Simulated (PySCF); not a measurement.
Spin–spin coupling calculation of C4H5FSi

- system: C4H5FSi
- method: B3LYP/def2-TZVP indirect spin-spin coupling, non-relativistic, gas phase (PySCF 2.14.0)

The geometry comes from this level: PBE0-D3(BJ)/def2-SVP. Figures and captions count atoms from 1; the log counts them from 0 in places.

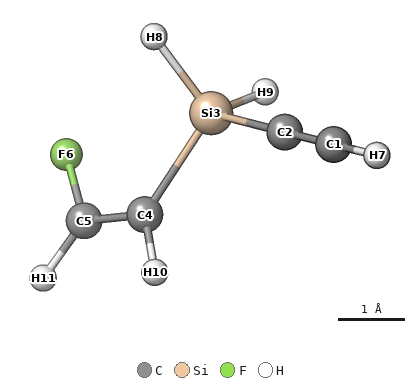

Fig. 1: The structure (ball-and-stick view, seen at a tilt; atoms are numbered from 1 in the order of the input). Bond lengths as drawn: C–C 1.22 to 1.33 Å, C–F 1.33 Å, C–H 1.08 to 1.10 Å, C–Si 1.84 to 1.87 Å and H–Si 1.49 Å.

## Summary

| quantity | value |
| --- | --- |
| outcome | converged |
| total energy | −544.821037 hartree |
| HOMO | −7.60 eV |
| LUMO | −0.95 eV |
| dipole moment | 1.70 D |
| hardware | 1 CPU thread, shared host |
| wall time | 39 s |
| peak memory | 0.91 GiB |

## Input
```
{"job": {"kind": "j", "xc": "B3LYP", "basis": "def2-TZVP"}, "charge": 0, "multiplicity": 1}
C      2.985047    -0.868915     0.555433
C      1.953528    -0.227660     0.481095
Si     0.398610     0.744385     0.367459
C     -1.022353    -0.445852     0.122534
C     -2.287394    -0.047117     0.029805
F     -2.627908     1.238948     0.106099
H      3.897765    -1.434624     0.620140
H      0.232517     1.532110     1.623393
H      0.510210     1.695172    -0.776824
H     -0.839219    -1.521413     0.047852
H     -3.162370    -0.690663    -0.112612
```

The first line tells a small driver script what to run in PySCF; the rest is the geometry in Å.

Command:
```bash
OMP_NUM_THREADS=1 python <driver script> task.json out
```

## Output
```
coarse grid: 10160 points
cycle   1  E = -544.7434279729  dE =  5.592e-01  |g| = 6.312e-01  |ddm| = 2.862e+00
cycle   2  E = -544.6672222416  dE =  7.621e-02  |g| = 8.699e-01  |ddm| = 1.104e+00
cycle   3  E = -544.8168479537  dE = -1.496e-01  |g| = 1.793e-01  |ddm| = 7.251e-01
cycle   4  E = -544.8235801605  dE = -6.732e-03  |g| = 8.055e-02  |ddm| = 1.415e-01
cycle   5  E = -544.8249848816  dE = -1.405e-03  |g| = 2.969e-02  |ddm| = 5.282e-02
cycle   6  E = -544.8251856267  dE = -2.007e-04  |g| = 5.659e-03  |ddm| = 1.854e-02
cycle   7  E = -544.8251910135  dE = -5.387e-06  |g| = 2.890e-03  |ddm| = 6.158e-03
final grid: 95224 points
cycle   8  E = -544.8210309910  dE = -3.375e-05  |g| = 5.005e-03  |ddm| = 6.536e-02
cycle   9  E = -544.8210178921  dE =  1.310e-05  |g| = 8.877e-03  |ddm| = 1.109e-02
cycle  10  E = -544.8210368538  dE = -1.896e-05  |g| = 9.916e-04  |ddm| = 6.633e-03
cycle  11  E = -544.8210370426  dE = -1.888e-07  |g| = 4.676e-04  |ddm| = 8.282e-04
cycle  12  E = -544.8210370836  dE = -4.093e-08  |g| = 2.476e-04  |ddm| = 3.551e-04
cycle  13  E = -544.8210370996  dE = -1.607e-08  |g| = 2.815e-05  |ddm| = 1.517e-04
cycle  14  E = -544.8210370998  dE = -1.485e-10  |g| = 1.344e-05  |ddm| = 3.274e-05
```

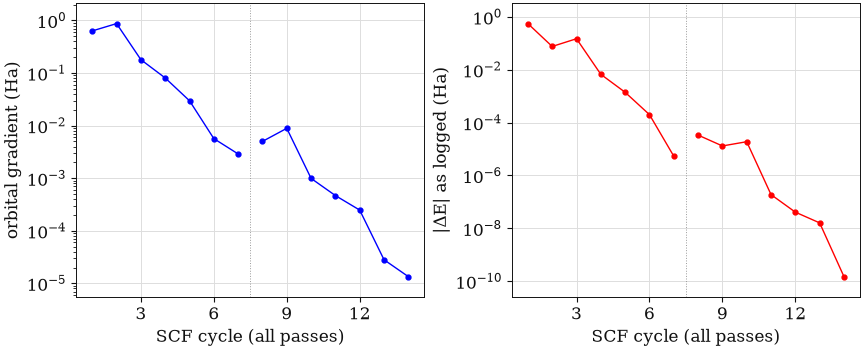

Fig. 2: Convergence of the self-consistent field: orbital gradient and size of the energy change against the SCF cycle. The dotted line marks the change from a coarse to the final integration grid. The first 7 cycles use a coarse grid, the final grid takes over at cycle 8, and the field converges after 14 cycles in all.

```
converged SCF energy = -544.8210370998

Indirect spin-spin couplings (Hz)
  i      j    bonds     total        FC       PSO       DSO        SD
  0 C    1 C    1    153.971   147.294     6.624     0.053         -
  0 C    2 Si   2    -19.381   -18.273    -0.710     0.078    -0.475
  0 C    3 C    3      2.096     2.092     0.040    -0.036         -
  0 C    4 C    4      0.485     0.479     0.059    -0.053         -
  0 C    5 F    5      1.212     0.691     0.547    -0.198     0.172
  0 C    6 H    1    247.001   247.943    -1.328     0.386         -
  0 C    7 H    3      3.773     3.648     0.435    -0.310         -
  0 C    8 H    3      3.785     3.662     0.434    -0.310         -
  0 C   10 H    5      0.261     0.292     0.166    -0.197         -
  1 C    2 Si   1    -79.057   -80.238     2.030    -0.097    -0.752
  1 C    3 C    2      6.366     6.382    -0.038     0.022         -
  1 C    4 C    3      3.980     3.938     0.091    -0.050         -
  1 C    5 F    4      3.137     3.557    -0.130    -0.200    -0.090
  1 C    6 H    2     44.250    40.037     5.369    -1.156         -
  1 C    7 H    2      7.400     7.520     0.016    -0.136         -
  1 C    8 H    2      7.449     7.569     0.016    -0.136         -
  1 C    9 H    3      1.636     1.540    -0.065     0.161         -
  1 C   10 H    4      0.647     0.689     0.177    -0.219         -
  2 Si   3 C    1    -63.207   -63.617     1.800    -0.101    -1.289
  2 Si   4 C    2      2.205     2.321    -0.217     0.012     0.089
  2 Si   5 F    3    -24.194   -22.337    -1.294    -0.025    -0.538
  2 Si   6 H    3     -4.540    -4.571    -0.214     0.281    -0.036
  2 Si   7 H    1   -190.064  -190.277     0.747    -0.253    -0.282
  2 Si   8 H    1   -189.936  -190.151     0.746    -0.252    -0.280
  2 Si   9 H    2     -1.680    -1.917     0.131     0.171    -0.065
  2 Si  10 H    3     -9.865    -9.923    -0.245     0.313    -0.010
  3 C    4 C    1     81.340    89.499    -8.381     0.221         -
  3 C    5 F    2     13.158    27.513   -25.219    -0.253    11.118
  3 C    6 H    4     -1.139    -1.087     0.117    -0.169         -
  3 C    7 H    2      5.184     5.317     0.039    -0.172         -
  3 C    8 H    2      5.180     5.310     0.041    -0.172         -
  3 C    9 H    1    157.659   156.047     0.730     0.882         -
  3 C   10 H    2     12.210    13.351    -0.641    -0.500         -
  4 C    5 F    1   -371.532  -347.786   -21.164     0.692    -3.275
  4 C    7 H    3      1.658     1.819    -0.055    -0.105         -
  4 C    8 H    3      1.711     1.868    -0.045    -0.112         -
  4 C    9 H    2      4.762     6.431    -1.404    -0.265         -
  4 C   10 H    1    198.865   198.063    -0.190     0.992         -
  5 F    7 H    4      2.230     2.281    -0.335     0.302    -0.018
  5 F    8 H    4      2.157     2.229    -0.301     0.244    -0.016
  5 F    9 H    3     56.542    61.629    -3.939    -2.280     1.131
  5 F   10 H    2     93.491    94.805     2.793    -1.714    -2.393
  6 H    7 H    4     -2.079    -1.788     0.831    -1.122         -
  6 H    8 H    4     -2.077    -1.786     0.830    -1.121         -
  6 H   10 H    6     -0.251    -0.092     0.512    -0.671         -
  7 H    8 H    2      4.909     5.706     0.922    -1.719         -
  7 H    9 H    3      2.674     3.275     1.134    -1.735         -
  7 H   10 H    4     -1.917    -1.562     0.993    -1.348         -
  8 H    9 H    3      2.366     2.950     1.106    -1.690         -
  8 H   10 H    4     -1.969    -1.614     0.987    -1.342         -
  9 H   10 H    3      5.475     5.663     0.273    -0.461         -
```

Hardware: one thread of Arm Neoverse V1. The machine was shared with other jobs.
